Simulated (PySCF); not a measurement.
```csv
atom,x (Å),y (Å),z (Å)
C,3.9475,0.5887,0.4094
O,2.7171,0.0517,-0.0366
C,1.6178,0.5881,0.5074
O,1.6558,1.4691,1.3297
C,0.3672,-0.0220,-0.0152
C,0.3779,-1.0581,-0.9541
C,-0.8322,-1.5861,-1.3931
C,-2.0374,-1.0844,-0.9045
C,-2.0656,-0.0429,0.0322
C,-3.3642,0.5204,0.5320
C,-0.8456,0.4748,0.4698
H,4.0337,1.6513,0.1363
H,4.7347,0.0067,-0.0844
H,4.0391,0.5077,1.5025
H,1.3294,-1.4407,-1.3248
H,-0.8388,-2.4006,-2.1213
H,-2.9808,-1.5117,-1.2561
H,-3.7057,1.3485,-0.1113
H,-4.1591,-0.2393,0.5370
H,-3.2627,0.9199,1.5512
H,-0.8099,1.2825,1.2051
```

Geometry: PBE0-D3(BJ)/def2-SVP.

Level of theory: CAM-B3LYP/def2-SVPD, SCF density, gas phase in PySCF 2.14.0.

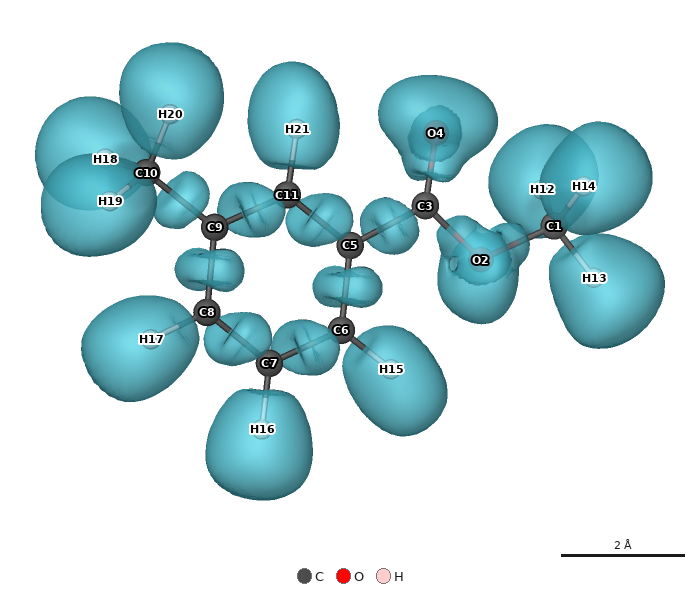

C₉H₁₀O₂ (SMILES COC(=O)c1cccc(C)c1). Isosurface of the ELF at 0.75 (cyan), seen at a tilt. Core shells and regions of very low density are left out.

Q: What do the ELF domains correspond to?

A: At this value the surface marks out eight regions between bonded C–C atoms (shared pairs), ten regions around hydrogen nuclei and two regions on O in which the atom's valence shell and bonds are merged.

Values along some short contacts:
C–O (1.21 Å): the ELF peaks at about 0.85 between the atoms; a multiple bond. C–C (1.39 Å): the ELF peaks at about 0.95 between the atoms, as expected for localised, covalent bonding.

Time and hardware: the TDDFT CAM-B3LYP/def2-SVPD run behind this (21 atoms in its input) needed 76 s (wall time) on 2 threads of Intel Xeon Platinum 8488C, with a peak memory of 2 GiB. The host was shared with other jobs.
